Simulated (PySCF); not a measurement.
# C3H8ClGa: NMR shifts at several levels of theory

Aim: compute the NMR shifts of C3H8ClGa (`C[CH](C)[GaH][Cl]`) at several levels, and see how far they spread and what each costs.

Computed with PySCF 2.14.0, with density-fitted response routines of our own, on a single molecule in the gas phase. Atoms count from 0, in the outputs and in this text.

1 further run of the same task is left out (for a known fault of the program).

**1. The molecule as given**

13 atoms, charge 0, multiplicity 1; geometry from: GFN2-xTB. The atoms were then displaced at random by about 0.01 Å, so the start is not that level's minimum.

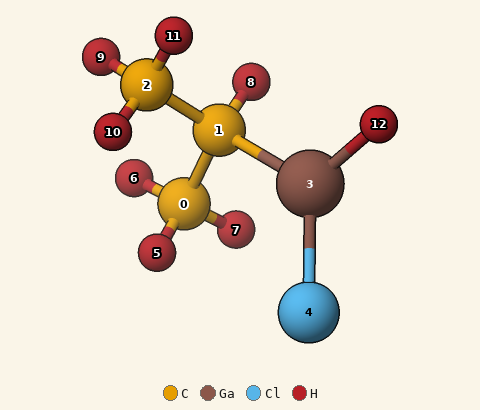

As it starts; carbon amber, gallium brown, chlorine blue, hydrogen red, atoms numbered.

**2. Relaxing the molecule at PBE0-D3(BJ)/def2-SVP**

Job settings and geometry (Å):

```
{"job": {"xc": "PBE0", "basis": "def2-SVP", "d3": "d3bj", "grid": 1, "shake": 0.01, "kind": "geom"}, "charge": 0, "multiplicity": 1}
C      0.247290    -1.180510    -0.870130
C     -0.142220     0.255120    -0.431980
C     -1.443120     0.263440     0.393660
Ga     1.465880     1.041050     0.691110
Cl     2.829080    -0.169660     1.674350
H      0.468390    -1.770530    -0.010610
H     -0.593930    -1.627150    -1.402260
H      1.109500    -1.133760    -1.543490
H     -0.297320     0.894160    -1.295150
H     -2.260460    -0.120770    -0.176070
H     -1.319230    -0.366000     1.296520
H     -1.662750     1.279840     0.734420
H      1.604720     2.617880     0.929300
```

The run is started by

```bash
$ OMP_NUM_THREADS=1 python probes_run.py task.json out
```

The driver reads the jobs from task.json and runs them one after another.

The program printed:

```text
step   0  E = -2503.20852392  max force = 0.046641
step   1  E = -2503.21965303  max force = 0.016199
step   2  E = -2503.22060238  max force = 0.004951
step   3  E = -2503.22088624  max force = 0.003160
step   4  E = -2503.22096467  max force = 0.000804
step   5  E = -2503.22100531  max force = 0.001680
step   6  E = -2503.22103938  max force = 0.001997
step   7  E = -2503.22107966  max force = 0.001285
step   8  E = -2503.22109597  max force = 0.000292
step   9  E = -2503.22109617  max force = 0.000668
step  10  E = -2503.22109376  max force = 0.000552
step  11  E = -2503.22109317  max force = 0.000263
optimisation converged
```

Run time: 84 s. Hardware: 1 thread of Arm Neoverse V2, shared host; peak memory 0.51 GiB.

The steps of the relaxation:

| step | energy from step 0 (eV) | largest force component (eV/Å) |
| --- | --- | --- |
| 0 | 0.0000 | 2.3984 |
| 1 | -0.3028 | 0.8330 |
| 2 | -0.3287 | 0.2546 |
| 3 | -0.3364 | 0.1625 |
| 4 | -0.3385 | 0.0413 |
| 5 | -0.3396 | 0.0864 |
| 6 | -0.3406 | 0.1027 |
| 7 | -0.3417 | 0.0661 |
| 8 | -0.3421 | 0.0150 |
| 9 | -0.3421 | 0.0343 |
| 10 | -0.3420 | 0.0284 |
| 11 | -0.3420 | 0.0135 |

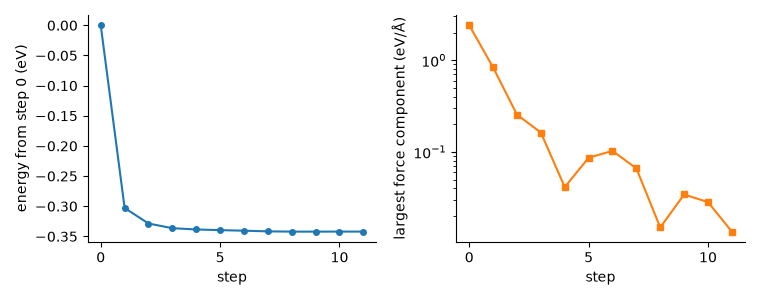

Energy and force, step by step.

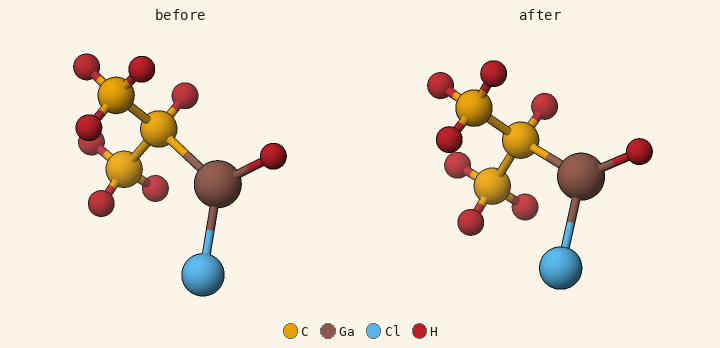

The geometry before (left) and after (right).

Close pairs (by a distance rule), those that changed most:

| bond | before (Å) | after (Å) | change (Å) |
| --- | --- | --- | --- |
| C1–Ga3 | 2.113 | 1.975 | -0.138 |
| Ga3–Cl4 | 2.071 | 2.171 | +0.100 |
| C2–H9 | 1.068 | 1.104 | +0.036 |
| Ga3–H12 | 1.601 | 1.565 | -0.036 |
| C0–H5 | 1.066 | 1.102 | +0.036 |
| C0–C1 | 1.551 | 1.525 | -0.026 |
| C1–H8 | 1.085 | 1.105 | +0.020 |
| C0–H6 | 1.091 | 1.104 | +0.013 |

The final coordinates are the input of the step that follows.

| at the end point | value |
| --- | --- |
| point group (found at 0.08 Å tolerance) | C1 |
| rotational constants (GHz, main isotopes) | 3.645, 1.647, 1.383 |
| dipole moment (D) | 2.55 |

**3. Shielding tensors: PBE0/pcSseg-1**

Job settings and geometry (Å):

```
{"job": {"kind": "nmr", "xc": "PBE0", "basis": "pcSseg-1", "pop": false}, "charge": 0, "multiplicity": 1}
C      0.445175    -1.136327    -0.800848
C     -0.117427     0.232559    -0.434282
C     -1.432323     0.120385     0.341628
Ga     1.164995     1.295187     0.627709
Cl     2.422755     0.096310     1.929953
H      0.715597    -1.712533     0.098183
H     -0.296904    -1.727866    -1.365236
H      1.351153    -1.064300    -1.422729
H     -0.305688     0.811728    -1.355914
H     -2.185969    -0.432064    -0.246622
H     -1.299716    -0.430520     1.287671
H     -1.869384     1.102578     0.585366
H      1.412040     2.835315     0.752865
```

With the program's defaults for keys left out, this is: GIAO PBE0/pcSseg-1 NMR shielding, non-relativistic, gas phase.

The program printed:

```text
coarse grid: 49048 points
cycle   1  E = -2503.3308161130  dE = -3.548e-01  |g| = 1.046e+00  |ddm| = 3.159e+00
cycle   2  E = -2503.2353341711  dE =  9.548e-02  |g| = 1.297e+00  |ddm| = 1.434e+00
cycle   3  E = -2503.4476059451  dE = -2.123e-01  |g| = 7.798e-02  |ddm| = 9.229e-01
cycle   4  E = -2503.4486359003  dE = -1.030e-03  |g| = 2.732e-02  |ddm| = 9.087e-02
cycle   5  E = -2503.4488153348  dE = -1.794e-04  |g| = 6.048e-03  |ddm| = 2.730e-02
cycle   6  E = -2503.4488234180  dE = -8.083e-06  |g| = 1.774e-03  |ddm| = 6.748e-03
final grid: 101640 points
cycle   7  E = -2503.4487720756  dE =  4.575e-07  |g| = 2.265e-03  |ddm| = 4.368e-03
cycle   8  E = -2503.4487709037  dE =  1.172e-06  |g| = 3.159e-03  |ddm| = 5.458e-03
cycle   9  E = -2503.4487734676  dE = -2.564e-06  |g| = 2.005e-04  |ddm| = 3.086e-03
cycle  10  E = -2503.4487734760  dE = -8.356e-09  |g| = 2.150e-05  |ddm| = 1.831e-04
cycle  11  E = -2503.4487734761  dE = -1.037e-10  |g| = 4.774e-06  |ddm| = 2.351e-05
converged SCF energy = -2503.4487734761

GIAO shielding tensors (ppm)
atom      isotropic    diamagn.    paramagn.     s11        s22        s33       span
  0 C      164.567     246.647     -82.080    150.772    159.686    183.243     32.472
  1 C      159.960     250.391     -90.431    147.071    161.978    170.831     23.760
  2 C      167.265     246.734     -79.469    154.764    160.316    186.715     31.951
  3 Ga    1220.222    2638.049   -1417.827   1021.371   1219.978   1419.318    397.948
  4 Cl     860.444    1149.041    -288.597    560.993    911.892   1108.448    547.455
  5 H       29.640      30.222      -0.582     24.564     30.246     34.112      9.548
  6 H       30.155      29.578       0.577     25.645     27.482     37.339     11.695
  7 H       30.047      29.557       0.490     25.452     27.743     36.947     11.495
  8 H       30.047      31.607      -1.561     26.669     27.551     35.920      9.251
  9 H       30.013      29.363       0.650     25.761     27.005     37.273     11.512
 10 H       30.261      30.051       0.209     25.615     29.550     35.617     10.002
 11 H       30.009      29.327       0.682     24.979     27.878     37.169     12.191
 12 H       25.204      26.913      -1.709     19.167     19.576     36.870     17.703
```

Wall time 14 s (1 thread of Arm Neoverse V2, shared host); peak memory 0.87 GiB.

The references, computed at this level on geometries of the same kind, shield at (ppm): 1H TMS 31.27, 13C TMS 184.4, 71Ga GaH4- 1710, 35Cl HCl 943. Their shielding less the atom's gives the shift. The references are single molecules in the gas phase. Shifts against hydride references such as AlH4− lie on their own scale. Atoms listed in one row are averaged.

| atoms | environment | σ (ppm) | δ (ppm) |
| --- | --- | --- | --- |
| C1 | sp3 CH bonded to Ga | 160.0 | 24.4 |
| C0, C2 | methyl carbon | 165.9 | 18.5 |
| H12 | hydrogen on a Ga bonded to C, Cl | 25.20 | 6.06 |
| H5, H6, H7, H9, H10, H11 | hydrogen on a methyl carbon | 30.02 | 1.25 |
| H8 | hydrogen on an sp3 CH bonded to Ga | 30.05 | 1.22 |
| Ga3 | Ga bonded to C, Cl, H | 1220 | 490 |
| Cl4 | chlorine bonded to Ga | 860 | 83 |

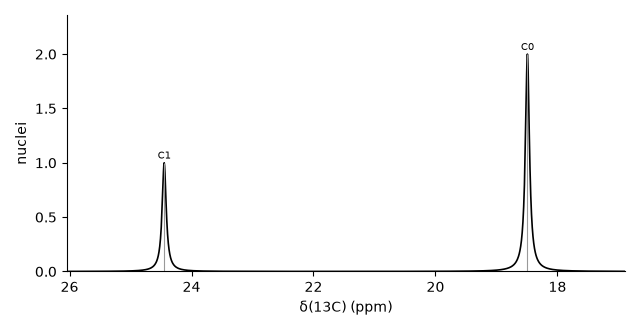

13C lines at the computed shifts, without couplings. Lines are broadened to a width of 0.08 ppm (Lorentzian).

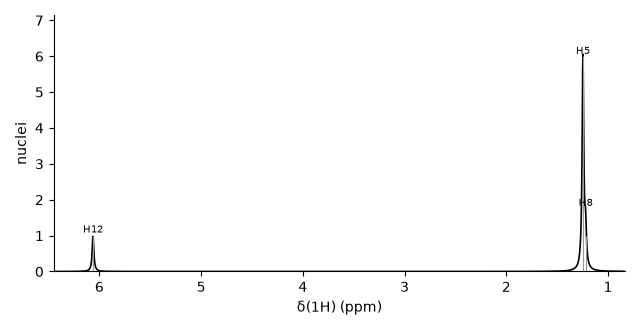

1H lines at the computed shifts, without couplings. Lines are broadened to a width of 0.02 ppm (Lorentzian).

**4. NMR shieldings: mPW1PW91/pcSseg-1**

The job, as its differences from that of step 3:

```diff
@@ -1,2 +1,2 @@
-{"job": {"kind": "nmr", "xc": "PBE0", "basis": "pcSseg-1", "pop": false}, "charge": 0, "multiplicity": 1}
+{"job": {"kind": "nmr", "xc": "mPW1PW91", "basis": "pcSseg-1", "pop": false}, "charge": 0, "multiplicity": 1}
 C      0.445175    -1.136327    -0.800848
```

With the program's defaults for keys left out, this is: GIAO mPW1PW91/pcSseg-1 NMR shielding, non-relativistic, gas phase.

The program printed:

```text
coarse grid: 49048 points
cycle   1  E = -2504.0408941666  dE = -3.538e-01  |g| = 1.036e+00  |ddm| = 3.158e+00
cycle   2  E = -2503.9457042777  dE =  9.519e-02  |g| = 1.289e+00  |ddm| = 1.438e+00
cycle   3  E = -2504.1574328555  dE = -2.117e-01  |g| = 7.696e-02  |ddm| = 9.228e-01
cycle   4  E = -2504.1584345362  dE = -1.002e-03  |g| = 2.687e-02  |ddm| = 8.934e-02
cycle   5  E = -2504.1586084932  dE = -1.740e-04  |g| = 5.931e-03  |ddm| = 2.651e-02
cycle   6  E = -2504.1586162527  dE = -7.760e-06  |g| = 1.753e-03  |ddm| = 6.575e-03
final grid: 101640 points
cycle   7  E = -2504.1585466164  dE =  4.522e-07  |g| = 2.256e-03  |ddm| = 4.326e-03
cycle   8  E = -2504.1585454400  dE =  1.176e-06  |g| = 3.150e-03  |ddm| = 5.393e-03
cycle   9  E = -2504.1585479947  dE = -2.555e-06  |g| = 1.910e-04  |ddm| = 3.058e-03
cycle  10  E = -2504.1585480025  dE = -7.777e-09  |g| = 2.130e-05  |ddm| = 1.789e-04
cycle  11  E = -2504.1585480026  dE = -1.032e-10  |g| = 4.857e-06  |ddm| = 2.315e-05
converged SCF energy = -2504.1585480026

GIAO shielding tensors (ppm)
atom      isotropic    diamagn.    paramagn.     s11        s22        s33       span
  0 C      163.652     246.666     -83.014    149.994    158.853    182.110     32.115
  1 C      158.983     250.712     -91.730    146.089    160.904    169.955     23.865
  2 C      166.281     246.741     -80.460    153.939    159.393    185.512     31.572
  3 Ga    1215.148    2638.262   -1423.114   1014.709   1215.910   1414.824    400.115
  4 Cl     860.088    1149.242    -289.154    561.079    914.029   1105.155    544.076
  5 H       29.686      30.290      -0.604     24.637     30.293     34.127      9.490
  6 H       30.200      29.622       0.579     25.709     27.544     37.348     11.639
  7 H       30.102      29.614       0.488     25.537     27.813     36.956     11.418
  8 H       30.103      31.695      -1.592     26.765     27.612     35.932      9.168
  9 H       30.060      29.406       0.653     25.827     27.069     37.283     11.457
 10 H       30.304      30.128       0.177     25.687     29.595     35.630      9.943
 11 H       30.064      29.387       0.677     25.068     27.946     37.180     12.112
 12 H       25.275      26.986      -1.711     19.245     19.654     36.924     17.679
```

Run time: 14 s. Hardware: 1 thread of Arm Neoverse V2, shared host; peak memory 0.87 GiB.

Key values: δ C1 24.6, C0 18.6, Ga3 488, Cl4 79, H12 6.04, H5 1.25 ppm (means over like atoms).

**5. Nuclear shieldings: WP04/pcSseg-1**

The job, as its differences from that of step 4:

```diff
@@ -1,2 +1,2 @@
-{"job": {"kind": "nmr", "xc": "mPW1PW91", "basis": "pcSseg-1", "pop": false}, "charge": 0, "multiplicity": 1}
+{"job": {"kind": "nmr", "xc": "WP04", "basis": "pcSseg-1", "pop": false}, "charge": 0, "multiplicity": 1}
 C      0.445175    -1.136327    -0.800848
```

With the program's defaults for keys left out, this is: GIAO WP04/pcSseg-1 NMR shielding, non-relativistic, gas phase.

The program printed:

```text
coarse grid: 49048 points
cycle   1  E = -2521.9269520867  dE = -3.995e-01  |g| = 8.369e-01  |ddm| = 3.222e+00
cycle   2  E = -2521.7352681737  dE =  1.917e-01  |g| = 1.209e+00  |ddm| = 1.842e+00
cycle   3  E = -2522.0780243654  dE = -3.428e-01  |g| = 1.188e-01  |ddm| = 1.222e+00
cycle   4  E = -2522.0805028781  dE = -2.479e-03  |g| = 5.036e-02  |ddm| = 1.388e-01
cycle   5  E = -2522.0809368843  dE = -4.340e-04  |g| = 1.053e-02  |ddm| = 3.845e-02
cycle   6  E = -2522.0809667148  dE = -2.983e-05  |g| = 2.846e-03  |ddm| = 1.261e-02
cycle   7  E = -2522.0809685681  dE = -1.853e-06  |g| = 1.072e-03  |ddm| = 3.515e-03
final grid: 101640 points
cycle   8  E = -2522.0808841321  dE =  2.263e-07  |g| = 1.657e-03  |ddm| = 3.283e-03
cycle   9  E = -2522.0808831666  dE =  9.655e-07  |g| = 2.626e-03  |ddm| = 3.756e-03
cycle  10  E = -2522.0808847240  dE = -1.557e-06  |g| = 1.340e-04  |ddm| = 2.349e-03
cycle  11  E = -2522.0808847269  dE = -2.896e-09  |g| = 1.360e-05  |ddm| = 1.004e-04
cycle  12  E = -2522.0808847270  dE = -4.911e-11  |g| = 3.139e-06  |ddm| = 2.073e-05
converged SCF energy = -2522.0808847270

GIAO shielding tensors (ppm)
atom      isotropic    diamagn.    paramagn.     s11        s22        s33       span
  0 C      151.145     247.550     -96.404    137.799    146.251    169.386     31.587
  1 C      144.092     252.453    -108.361    131.441    145.219    155.616     24.175
  2 C      153.350     247.628     -94.278    141.469    146.122    172.460     30.991
  3 Ga    1256.576    2644.013   -1387.437   1077.780   1239.595   1452.353    374.573
  4 Cl     858.697    1153.456    -294.759    577.440    947.537   1051.115    473.674
  5 H       29.959      31.189      -1.230     25.298     30.590     33.990      8.691
  6 H       30.465      30.037       0.428     26.299     28.012     37.084     10.785
  7 H       30.425      29.998       0.427     26.235     28.357     36.684     10.450
  8 H       30.403      32.136      -1.733     27.496     28.107     35.607      8.112
  9 H       30.321      29.812       0.509     26.395     27.559     37.010     10.615
 10 H       30.525      31.041      -0.515     26.315     29.848     35.413      9.098
 11 H       30.392      29.799       0.593     25.843     28.412     36.921     11.078
 12 H       26.204      27.958      -1.753     20.181     20.723     37.709     17.528
```

Wall time 14 s (1 thread of Arm Neoverse V2, shared host); peak memory 0.87 GiB.

In short: δ C1 28.4, C0 20.2, Ga3 411, Cl4 42, H12 5.36, H5 1.22 ppm (means over like atoms).

**6. Nuclear shieldings: B97-2/pcSseg-1**

The job, as its differences from that of step 5:

```diff
@@ -1,2 +1,2 @@
-{"job": {"kind": "nmr", "xc": "WP04", "basis": "pcSseg-1", "pop": false}, "charge": 0, "multiplicity": 1}
+{"job": {"kind": "nmr", "xc": "B97-2", "basis": "pcSseg-1", "pop": false}, "charge": 0, "multiplicity": 1}
 C      0.445175    -1.136327    -0.800848
```

With the program's defaults for keys left out, this is: GIAO B97-2/pcSseg-1 NMR shielding, non-relativistic, gas phase.

The program printed:

```text
coarse grid: 49048 points
cycle   1  E = -2504.3852176016  dE = -3.761e-01  |g| = 9.421e-01  |ddm| = 3.158e+00
cycle   2  E = -2504.2865510569  dE =  9.867e-02  |g| = 1.205e+00  |ddm| = 1.435e+00
cycle   3  E = -2504.4920845860  dE = -2.055e-01  |g| = 7.893e-02  |ddm| = 9.281e-01
cycle   4  E = -2504.4931896912  dE = -1.105e-03  |g| = 2.716e-02  |ddm| = 9.381e-02
cycle   5  E = -2504.4933698812  dE = -1.802e-04  |g| = 6.086e-03  |ddm| = 2.665e-02
cycle   6  E = -2504.4933782178  dE = -8.337e-06  |g| = 1.769e-03  |ddm| = 6.813e-03
final grid: 101640 points
cycle   7  E = -2504.4933072899  dE =  5.531e-07  |g| = 2.330e-03  |ddm| = 4.485e-03
cycle   8  E = -2504.4933057942  dE =  1.496e-06  |g| = 3.363e-03  |ddm| = 5.753e-03
cycle   9  E = -2504.4933087836  dE = -2.989e-06  |g| = 1.918e-04  |ddm| = 3.335e-03
cycle  10  E = -2504.4933087922  dE = -8.581e-09  |g| = 2.490e-05  |ddm| = 1.966e-04
cycle  11  E = -2504.4933087923  dE = -1.332e-10  |g| = 5.373e-06  |ddm| = 2.622e-05
converged SCF energy = -2504.4933087923

GIAO shielding tensors (ppm)
atom      isotropic    diamagn.    paramagn.     s11        s22        s33       span
  0 C      163.500     246.539     -83.039    149.902    158.663    181.935     32.033
  1 C      158.707     250.595     -91.888    146.224    160.466    169.432     23.208
  2 C      166.069     246.612     -80.543    153.873    159.025    185.308     31.435
  3 Ga    1231.743    2639.183   -1407.440   1037.086   1226.482   1431.661    394.575
  4 Cl     863.673    1149.692    -286.019    571.731    919.868   1099.418    527.688
  5 H       29.735      30.404      -0.669     24.737     30.363     34.106      9.369
  6 H       30.249      29.684       0.565     25.822     27.616     37.309     11.487
  7 H       30.147      29.666       0.482     25.633     27.896     36.913     11.280
  8 H       30.155      31.717      -1.562     26.868     27.706     35.890      9.021
  9 H       30.105      29.465       0.640     25.932     27.140     37.243     11.312
 10 H       30.349      30.241       0.108     25.794     29.653     35.601      9.807
 11 H       30.106      29.438       0.668     25.175     28.011     37.132     11.957
 12 H       25.386      27.121      -1.735     19.362     19.782     37.014     17.652
```

Run time: 14 s. Hardware: 1 thread of Arm Neoverse V2, shared host; peak memory 0.87 GiB.

This run: δ C1 25.0, C0 18.9, Ga3 474, Cl4 74, H12 5.99, H5 1.26 ppm (means over like atoms).

**7. NMR shieldings: BHandHLYP/pcSseg-1**

The job, as its differences from that of step 6:

```diff
@@ -1,2 +1,2 @@
-{"job": {"kind": "nmr", "xc": "B97-2", "basis": "pcSseg-1", "pop": false}, "charge": 0, "multiplicity": 1}
+{"job": {"kind": "nmr", "xc": "BHandHLYP", "basis": "pcSseg-1", "pop": false}, "charge": 0, "multiplicity": 1}
 C      0.445175    -1.136327    -0.800848
```

With the program's defaults for keys left out, this is: GIAO BHandHLYP/pcSseg-1 NMR shielding, non-relativistic, gas phase.

The program printed:

```text
coarse grid: 49048 points
cycle   1  E = -2503.8084442404  dE = -3.015e-01  |g| = 8.165e-01  |ddm| = 3.091e+00
cycle   2  E = -2503.8121216027  dE = -3.677e-03  |g| = 8.182e-01  |ddm| = 9.799e-01
cycle   3  E = -2503.8871243651  dE = -7.500e-02  |g| = 4.908e-02  |ddm| = 5.227e-01
cycle   4  E = -2503.8873867424  dE = -2.624e-04  |g| = 1.469e-02  |ddm| = 3.981e-02
cycle   5  E = -2503.8874364592  dE = -4.972e-05  |g| = 3.390e-03  |ddm| = 1.622e-02
cycle   6  E = -2503.8874391540  dE = -2.695e-06  |g| = 5.341e-04  |ddm| = 4.245e-03
final grid: 101640 points
cycle   7  E = -2503.8873981618  dE = -4.860e-08  |g| = 4.717e-04  |ddm| = 1.266e-03
cycle   8  E = -2503.8873981596  dE =  2.233e-09  |g| = 4.853e-04  |ddm| = 7.982e-04
cycle   9  E = -2503.8873982179  dE = -5.831e-08  |g| = 2.909e-05  |ddm| = 4.100e-04
cycle  10  E = -2503.8873982181  dE = -1.737e-10  |g| = 7.255e-06  |ddm| = 3.256e-05
converged SCF energy = -2503.8873982181

GIAO shielding tensors (ppm)
atom      isotropic    diamagn.    paramagn.     s11        s22        s33       span
  0 C      164.140     245.570     -81.429    150.663    159.445    182.313     31.651
  1 C      162.356     249.068     -86.712    151.155    164.323    171.590     20.435
  2 C      166.787     245.641     -78.854    154.324    160.221    185.816     31.492
  3 Ga    1284.000    2637.725   -1353.725   1077.746   1275.679   1498.575    420.830
  4 Cl     891.650    1149.427    -257.777    610.160    938.795   1125.994    515.834
  5 H       29.830      30.311      -0.482     24.728     30.409     34.352      9.624
  6 H       30.305      29.650       0.655     25.732     27.656     37.528     11.796
  7 H       30.261      29.655       0.606     25.661     27.953     37.169     11.508
  8 H       30.445      31.630      -1.184     26.970     27.897     36.469      9.500
  9 H       30.162      29.424       0.739     25.841     27.184     37.462     11.621
 10 H       30.437      30.154       0.283     25.753     29.727     35.832     10.080
 11 H       30.219      29.434       0.784     25.186     28.085     37.385     12.198
 12 H       25.710      27.193      -1.483     19.560     20.192     37.378     17.818
```

Run time: 14 s. Hardware: 1 thread of Arm Neoverse V2, shared host; peak memory 0.87 GiB.

This run: δ C1 21.6, C0 18.5, Ga3 464, Cl4 50, H12 5.73, H5 1.24 ppm (means over like atoms).

**8. Shielding tensors: CAM-B3LYP/pcSseg-1**

The job, as its differences from that of step 7:

```diff
@@ -1,2 +1,2 @@
-{"job": {"kind": "nmr", "xc": "BHandHLYP", "basis": "pcSseg-1", "pop": false}, "charge": 0, "multiplicity": 1}
+{"job": {"kind": "nmr", "xc": "CAM-B3LYP", "basis": "pcSseg-1", "pop": false}, "charge": 0, "multiplicity": 1}
 C      0.445175    -1.136327    -0.800848
```

Level: GIAO CAM-B3LYP/pcSseg-1 NMR shielding, non-relativistic, gas phase.

The program printed:

```text
coarse grid: 49048 points
cycle   1  E = -2503.9659665485  dE = -2.823e-01  |g| = 1.013e+00  |ddm| = 3.103e+00
cycle   2  E = -2503.9434146034  dE =  2.255e-02  |g| = 1.116e+00  |ddm| = 1.169e+00
cycle   3  E = -2504.0701143866  dE = -1.267e-01  |g| = 5.526e-02  |ddm| = 6.522e-01
cycle   4  E = -2504.0703894854  dE = -2.751e-04  |g| = 1.791e-02  |ddm| = 4.348e-02
cycle   5  E = -2504.0704641980  dE = -7.471e-05  |g| = 3.427e-03  |ddm| = 1.777e-02
cycle   6  E = -2504.0704674486  dE = -3.251e-06  |g| = 5.612e-04  |ddm| = 5.718e-03
final grid: 101640 points
cycle   7  E = -2504.0704072339  dE = -1.011e-07  |g| = 4.689e-04  |ddm| = 1.504e-03
cycle   8  E = -2504.0704072372  dE = -3.356e-09  |g| = 5.083e-04  |ddm| = 6.858e-04
cycle   9  E = -2504.0704072793  dE = -4.204e-08  |g| = 5.354e-05  |ddm| = 3.383e-04
cycle  10  E = -2504.0704072797  dE = -4.338e-10  |g| = 1.275e-05  |ddm| = 4.854e-05
converged SCF energy = -2504.0704072797

GIAO shielding tensors (ppm)
atom      isotropic    diamagn.    paramagn.     s11        s22        s33       span
  0 C      162.780     245.493     -82.713    148.939    157.833    181.569     32.630
  1 C      158.276     248.939     -90.663    145.415    160.441    168.972     23.557
  2 C      165.627     245.563     -79.936    152.924    158.735    185.223     32.299
  3 Ga    1187.018    2638.086   -1451.068    959.968   1209.532   1391.555    431.586
  4 Cl     856.926    1149.376    -292.449    546.625    909.862   1114.293    567.668
  5 H       29.703      30.328      -0.625     24.692     30.331     34.088      9.395
  6 H       30.215      29.581       0.634     25.738     27.629     37.278     11.540
  7 H       30.137      29.550       0.587     25.615     27.861     36.933     11.319
  8 H       30.166      31.450      -1.285     26.805     27.762     35.930      9.126
  9 H       30.079      29.354       0.725     25.866     27.149     37.221     11.355
 10 H       30.329      30.137       0.191     25.727     29.661     35.598      9.871
 11 H       30.093      29.320       0.773     25.135     27.998     37.147     12.013
 12 H       25.290      27.049      -1.759     19.241     19.730     36.899     17.658
```

Wall time 19 s (1 thread of Arm Neoverse V2, shared host); peak memory 0.93 GiB.

In short: δ C1 24.2, C0 18.2, Ga3 519, Cl4 82, H12 6.04, H5 1.24 ppm (means over like atoms).

[end of part 1 of 2]
